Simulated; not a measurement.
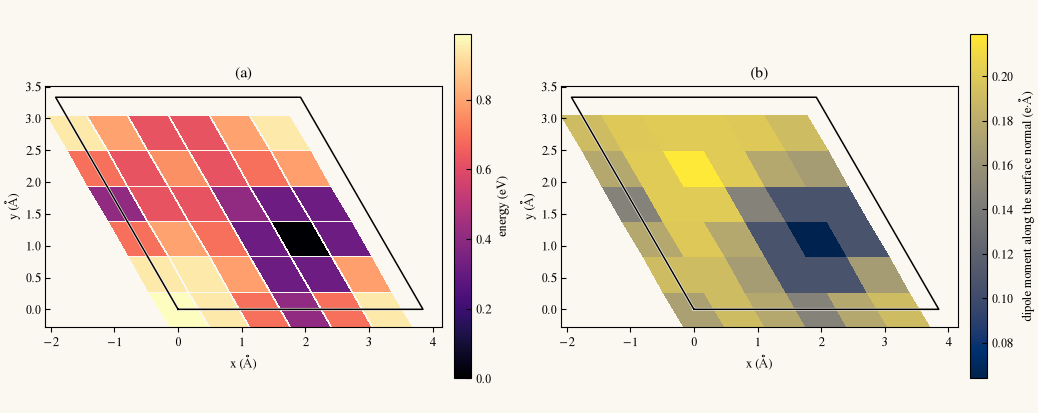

Cu on a two-dimensional sheet of Si of the honeycomb type (8 atoms of substrate and one adsorbate in a 2 × 2 cell). 
- Cu is moved over the surface cell; relaxed at each place: the height of the adsorbate's atoms; substrate rigid; the origin of the map has the adsorbate above Si1.
- Places are given modulo a cell vector. The map is drawn in real space over the plane of the surface.
- The grid has 6 × 6 points; 10 points were computed and 26 follow by symmetry.
- Places are given in fractions of the 1 × 1 surface cell.
- Energies: eV, counted from the lowest grid point.
- The magnetic moment jumps between some neighbouring points.
- Theory: DFT PBE+D3(BJ), scalar-relativistic, plane waves, PAW. Settings: cutoff 420 eV, k-mesh 6×6×1, gaussian smearing 0.1 eV, spin-polarised.

Panel (a) is the energy and panel (b) the computed dipole moment along the surface normal on the same grid.

In the figure: one coloured cell a grid point, the outline of one cell of the plane.

How does the dipole moment along the surface normal vary over the map, and what is it at the lowest grid point?

Answer. It runs from 0.06 e·Å at a sixfold hollow, (4/6, 2/6) of the cell vectors to 0.22 e·Å at the top site over a surface Si atom, (2/6, 4/6) of the cell vectors. At the lowest grid point, a sixfold hollow, (4/6, 2/6) of the cell vectors, it is 0.06 e·Å.

| second ↓, first → | 0/6 | 1/6 | 2/6 | 3/6 | 4/6 | 5/6 |
| --- | --- | --- | --- | --- | --- | --- |
| 5/6 | 0.19 | 0.20 | 0.20 | 0.20 | 0.20 | 0.19 |
| 4/6 | 0.18 | 0.20 | 0.22 | 0.20 | 0.18 | 0.17 |
| 3/6 | 0.15 | 0.20 | 0.20 | 0.15 | 0.11 | 0.11 |
| 2/6 | 0.18 | 0.20 | 0.18 | 0.11 | 0.06 | 0.11 |
| 1/6 | 0.19 | 0.19 | 0.17 | 0.11 | 0.11 | 0.17 |
| 0/6 | 0.17 | 0.19 | 0.18 | 0.15 | 0.18 | 0.19 |

PAW datasets: the set soft_1.

The run behind this (9 atoms in its input) took 75 min on one thread of Arm Neoverse V1. Launch command: `dft run input.yaml --threads 1 --pin off --max-ram 3072MiB --backend cpu --events-out ev --progress --plain --runs-dir out`. The host was shared with other jobs. The program was a development build.
